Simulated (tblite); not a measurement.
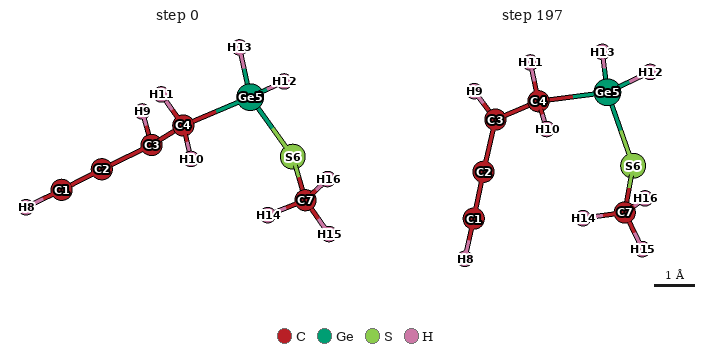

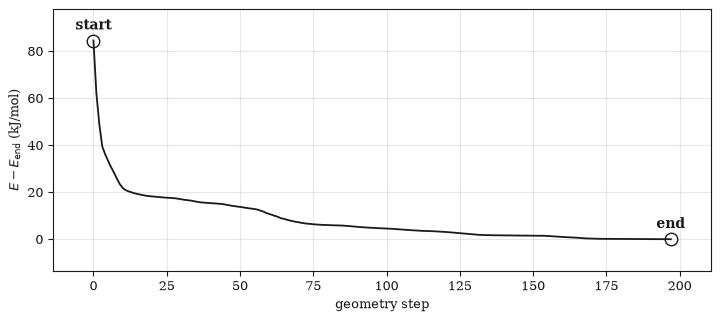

First and last geometry of a relaxation of C5H9GeS (multiplicity 2), with the history of the run. A ball-and-stick model, seen at a tilt.

Computed with GFN2-xTB geometry optimisation, gas phase (tblite). 

What do the curves and the structures tell?

Answer. It converged. The largest move after the best rigid fit is that of H8, 2.63 Å. Largest moves by element: H 2.63 Å, C 1.67 Å, S 0.44 Å, Ge 0.22 Å. Some distances before and after: C4–Ge5 1.936 → 2.049 Å, C2–C3 1.466 → 1.366 Å, C3–C4 1.512 → 1.462 Å, Ge5–H13 1.553 → 1.512 Å. Bond angles that change, for instance: C2–C3–H9 108.3° → 118.8°, C2–C3–C4 111.7° → 122.1°, C4–C3–H9 109.8° → 119.0°. Among other motions, groups turn about Ge5–S6 by about 20°. After 197 geometry steps the energy has fallen by 84.5 kJ/mol. The run took 1.5 s on 1 thread of Arm Neoverse V1 (shared host).

```tsv
step	E − E(0), kJ/mol
0	0.00
1	-22.48
2	-35.58
3	-45.02
4	-48.40
5	-51.20
6	-53.85
7	-56.21
8	-58.75
9	-61.09
10	-62.72
20	-66.32
30	-67.57
40	-69.19
49	-70.62
59	-73.38
69	-77.15
79	-78.49
89	-79.16
99	-79.92
108	-80.66
118	-81.31
128	-82.27
138	-82.87
148	-82.96
158	-83.43
167	-84.10
177	-84.41
187	-84.46
197	-84.52
```
